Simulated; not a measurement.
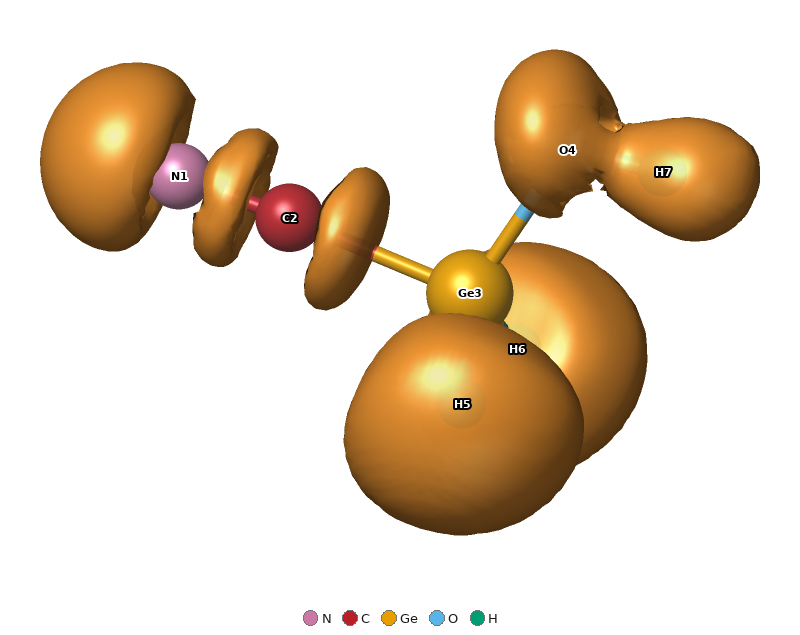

CH₃GeNO. Isosurface of the ELF at 0.8 (orange), seen at a tilt. Core shells and regions of very low density are left out.

Method: RKS r2SCAN/def2-SVP.

The calculation's input:

```
crystal:
  periodic: [false, false, false]
  atoms:
    - { symbol: "N", position_ang: [0.1271, -2.0856, 1.9521] }
    - { symbol: C, position_ang: [-0.0517, -1.174, 1.1866] }
    - { symbol: Ge, position_ang: [-0.288, 0.2536, -0.0587] }
    - { symbol: O, position_ang: [1.1781, 0.2459, -1.2111] }
    - { symbol: H, position_ang: [-1.5905, 0.0743, -0.8274] }
    - { symbol: H, position_ang: [-0.2648, 1.6157, 0.7193] }
    - { symbol: H, position_ang: [0.951, 1.0021, -1.8064] }
basis:
  gaussian: { orbitals: def2-SVP }
hamiltonian:
  xc: r2scan
relax:
  f_tol: 0.02
  max_steps: 50
output:
  orbitals: {}
```

Command:

```sh
dft run input.yaml --threads 2 --pin off --max-ram 3072MiB --backend cpu --events-out ev --progress --plain --runs-dir out
```

The fields are those of the run's last geometry, not of the input's.

Question: Describe the localisation domains.

Answer: At this value the surface marks out one region between bonded C–N atoms (shared pairs), two regions around hydrogen nuclei, one lobe of the valence shell of C pointing towards Ge (polar bonds), one lobe on N, pointing away from the bonds (lone pairs) and one joined region spread over several atoms (H, O), in which their bonds and any lone pairs are merged.

Values along some short contacts:
C–N (1.16 Å): the ELF peaks at about 0.85 between the atoms; a multiple bond. Ge–O (1.77 Å): the ELF peaks at about 0.85 in the valence shell of O, 0.6 Å from its nucleus, and is about 0.35 at the midpoint.

Cost: the r2SCAN/def2-SVP relaxation behind this (7 atoms in its input) took 10 s of wall time on 2 threads of Intel Xeon Platinum 8581C (Emerald Rapids), with a peak memory of 0.18 GiB. The host was shared with other jobs. The program was a development build.
